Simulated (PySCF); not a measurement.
# Run report: C$_{3}$H$_{2}$N$_{4}$, NMR shielding calculation

The run: NMR shielding calculation of C$_{3}$H$_{2}$N$_{4}$, SMILES N#Cc1c[nH]nn1. Method and program: GIAO PBE0/pcSseg-1 NMR shielding, non-relativistic, gas phase (PySCF 2.14.0).

The geometry comes from this level: GFN2-xTB, MD frame at 1000 fs, 400 K. It belongs to a series of runs on one base structure; here: MD frame at 1000 fs, 400 K. Figures and captions count atoms from 1; the log counts them from 0 in places.

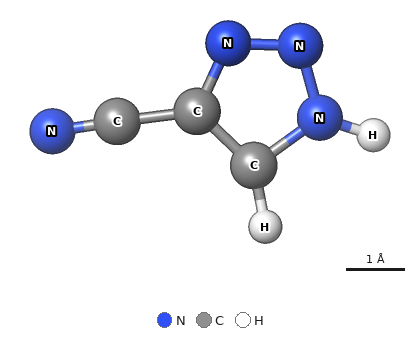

**Figure 1.** The input geometry (ball-and-stick view, seen on its broad side). Bond lengths as drawn: C–C 1.38 to 1.41 Å, C–H 1.10 Å, C–N 1.16 to 1.43 Å, H–N 1.04 Å and N–N 1.27 to 1.32 Å.

### Input
```
{"job": {"kind": "nmr", "xc": "PBE0", "basis": "pcSseg-1", "pop": false}, "charge": 0, "multiplicity": 1}
N      1.552700    -0.260100    -1.707200
C      0.934100     0.032200    -0.775400
C      0.126400     0.406000     0.324200
C     -0.644100     1.539800     0.475100
N     -1.383500     1.201100     1.652000
N     -0.976800     0.039900     2.125100
N     -0.091000    -0.406000     1.338200
H     -0.885400     2.517900     0.045000
H     -2.258000     1.680200     1.962000
```

The first line tells a small driver script what to run in PySCF; the rest is the geometry in Å.

Hardware: 1 CPU thread, shared host.

Launched with:
```bash
OMP_NUM_THREADS=1 python <driver script> task.json out
```

### Output
```
coarse grid: 8752 points
cycle   1  E = -333.9279355855  dE =  1.507e+00  |g| = 5.185e-01  |ddm| = 3.184e+00
cycle   2  E = -333.7347545628  dE =  1.932e-01  |g| = 1.065e+00  |ddm| = 1.589e+00
cycle   3  E = -333.9955598148  dE = -2.608e-01  |g| = 1.005e-01  |ddm| = 1.025e+00
cycle   4  E = -333.9955447569  dE =  1.506e-05  |g| = 1.022e-01  |ddm| = 1.563e-01
cycle   5  E = -333.9977773140  dE = -2.233e-03  |g| = 1.323e-02  |ddm| = 7.942e-02
cycle   6  E = -333.9978073280  dE = -3.001e-05  |g| = 5.276e-03  |ddm| = 1.280e-02
cycle   7  E = -333.9978133960  dE = -6.068e-06  |g| = 1.402e-03  |ddm| = 5.838e-03
final grid: 88336 points
cycle   8  E = -334.0335757583  dE = -2.052e-05  |g| = 4.443e-03  |ddm| = 2.707e-02
cycle   9  E = -334.0335746581  dE =  1.100e-06  |g| = 5.077e-03  |ddm| = 8.552e-03
cycle  10  E = -334.0335797620  dE = -5.104e-06  |g| = 1.731e-03  |ddm| = 4.724e-03
cycle  11  E = -334.0335804266  dE = -6.646e-07  |g| = 3.612e-04  |ddm| = 1.530e-03
cycle  12  E = -334.0335804498  dE = -2.324e-08  |g| = 1.574e-04  |ddm| = 3.896e-04
cycle  13  E = -334.0335804552  dE = -5.396e-09  |g| = 4.740e-05  |ddm| = 1.690e-04
cycle  14  E = -334.0335804557  dE = -4.906e-10  |g| = 1.354e-05  |ddm| = 4.390e-05
```

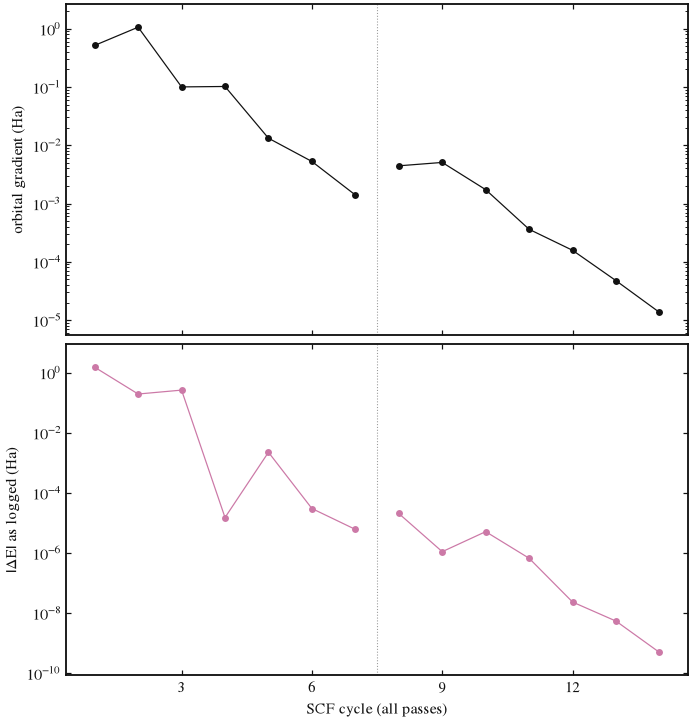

**Figure 2.** Convergence of the self-consistent field: orbital gradient and size of the energy change against the SCF cycle. The dotted line marks the change from a coarse to the final integration grid. The first 7 cycles use a coarse grid, the final grid takes over at cycle 8, and the field converges after 14 cycles in all.

```
converged SCF energy = -334.0335804557

GIAO shielding tensors (ppm)
atom      isotropic    diamagn.    paramagn.     s11        s22        s33       span
  0 N      -63.594     339.485    -403.080   -239.474   -193.425    242.116    481.589
  1 C       67.854     257.561    -189.707    -46.452    -41.281    291.293    337.745
  2 C       69.489     247.339    -177.850     -1.303     77.600    132.169    133.473
  3 C       39.417     249.081    -209.664    -42.138     17.393    142.996    185.134
  4 N       -6.966     331.867    -338.834   -168.218     43.343    103.976    272.195
  5 N     -136.142     313.383    -449.525   -441.197   -122.753    155.523    596.720
  6 N     -113.062     319.971    -433.032   -377.200   -154.137    192.152    569.352
  7 H       22.811      29.190      -6.379     20.957     22.263     25.213      4.256
  8 H       19.634      29.166      -9.532     16.334     20.509     22.060      5.726
```

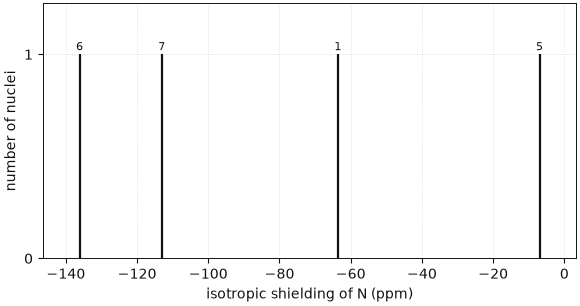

**Figure 3.** Isotropic shieldings of the nitrogen nuclei in this fixed geometry, labelled by atom number; shielding grows to the right, so chemical shift grows to the left. The least shielded is N6 (−136.1 ppm), the most shielded N5 (−7.0 ppm).

### Summary

```tsv
quantity	value
outcome	converged
total energy	−334.033580 hartree
HOMO	−8.47 eV
LUMO	−1.54 eV
dipole moment	6.45 D
isotropic shielding, N	−136.1 to −7.0 ppm
isotropic shielding, C	39.4 to 69.5 ppm
isotropic shielding, H	19.6 to 22.8 ppm
wall time	21 s
peak memory	0.61 GiB
```

Hardware: one thread of AMD EPYC. The machine was shared with other jobs.
